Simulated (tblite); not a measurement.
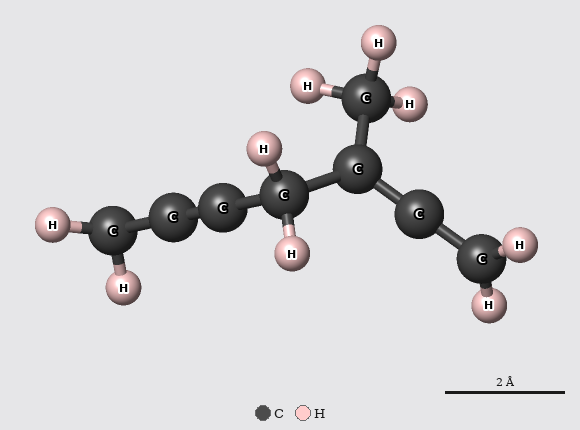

C$_{8}$H$_{9}$ (multiplicity 2), before the relaxation. Style: ball-and-stick. Shown at a tilt.

Method: GFN2-xTB geometry optimisation, gas phase in tblite.

```xyz
17

C     3.6925   -0.5369    0.9942
C     2.4130   -0.2644    0.2947
C     1.3767   -0.0620   -0.2551
C     0.0810    0.2075   -0.9622
C    -0.9312    0.3880    0.1166
C    -0.9216    1.4143    1.1492
C    -1.9260   -0.4415    0.1022
C    -2.9192   -1.2716    0.1164
H     3.7188   -1.5760    1.3606
H     4.5387   -0.2661    0.3308
H    -0.1199   -0.7012   -1.5741
H     0.1644    1.1125   -1.5834
H    -1.3382    2.4023    0.8075
H    -1.3979    1.1116    2.0925
H     0.1451    1.6455    1.4094
H    -2.8003   -2.1668    0.6994
H    -3.7829   -0.9831   -0.4592
```

What does the optimiser find from here?

Over 143 geometry steps the energy falls by 94.7 kJ/mol. H10 moves most after the best rigid fit: 1.04 Å. By element the largest moves are H 1.04 Å, C 0.27 Å. Some distances before and after: C1–C2 1.483 → 1.350 Å, C3–C4 1.500 → 1.443 Å, C5–C6 1.456 → 1.501 Å, C6–H13 1.125 → 1.091 Å. Among the angles between lasting bonds that change: C2–C1–H10 109.3° → 120.7°, C4–C5–C6 126.5° → 115.6°, H16–C8–H17 127.0° → 116.3°. Among other motions, groups turn about C5–C6 by about 25°. Cost: 2.5 s on 1 thread of AMD EPYC, on a shared host.

The structure at the end:

```xyz
17

C     3.5588   -0.6799    0.8019
C     2.3969   -0.3666    0.1896
C     1.3653   -0.0834   -0.4035
C     0.0890    0.2591   -0.9824
C    -0.9646    0.3547    0.1150
C    -0.7841    1.4796    1.0927
C    -1.9333   -0.5062    0.1854
C    -2.9011   -1.3667    0.2283
H     3.8868   -1.7015    0.8688
H     4.1742    0.0865    1.2382
H    -0.2048   -0.5008   -1.7117
H     0.1617    1.2293   -1.4871
H    -0.8580    2.4391    0.5794
H    -1.5405    1.4389    1.8722
H     0.2035    1.4158    1.5492
H    -2.8197   -2.2866    0.7867
H    -3.8369   -1.1992   -0.2832
```

The end point in the same view:

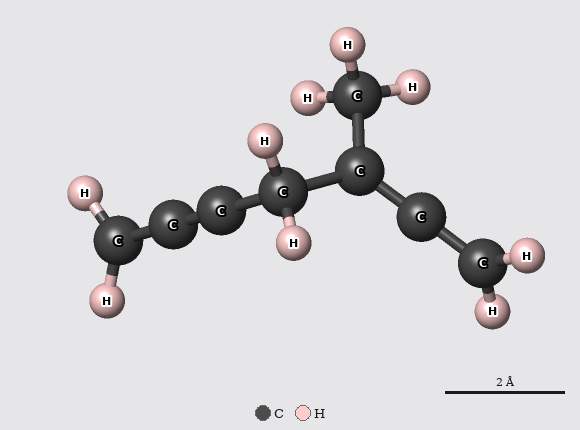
